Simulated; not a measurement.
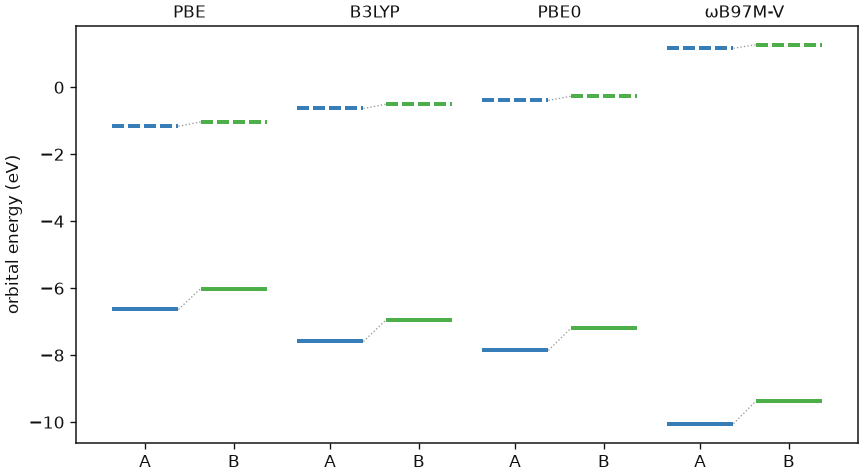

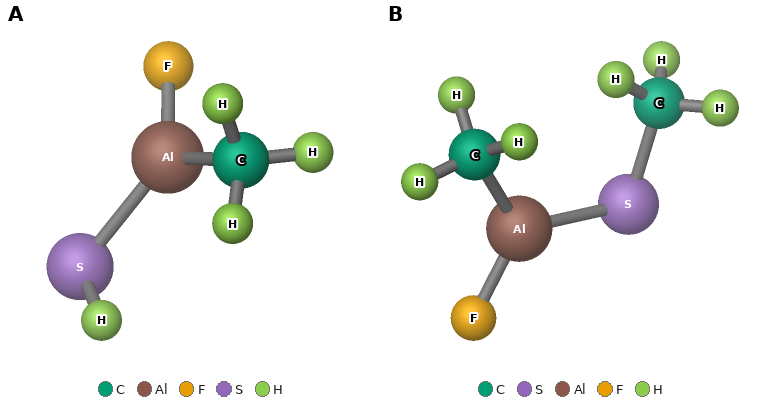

One change: A, CH₄AlFS (SMILES [CH3][Al]([F])[SH]), becomes B, C₂H₆AlFS (SMILES C[S][Al]([CH3])[F]). H on S is replaced by CH₃. HOMO (solid) and LUMO (dashed) computed in def2-TZVPP at PBE0-D4/def2-TZVP geometries, both minima by their frequencies, gas phase. Empty levels above zero depend strongly on the basis.

**What does the change do to HOMO and LUMO?**

PBE: the HOMO rises by 0.63 eV, the LUMO rises by 0.13 eV, and the separation goes from 5.47 to 4.97 eV. B3LYP: the HOMO rises by 0.63 eV, the LUMO rises by 0.13 eV, and the separation goes from 6.96 to 6.45 eV. PBE0: the HOMO rises by 0.66 eV, the LUMO rises by 0.12 eV, and the separation goes from 7.46 to 6.93 eV. ωB97M-V: the HOMO rises by 0.67 eV, the LUMO rises by 0.11 eV, and the separation goes from 11.21 to 10.65 eV.

**Do the functionals agree on the effect?**

They agree on the direction for both levels; the HOMO shift lies between 0.63 and 0.67 eV and the LUMO shift between 0.11 and 0.13 eV, while the separations themselves differ by up to 5.7 eV between functionals.

Known limits of this run: one conformer of each flexible molecule.
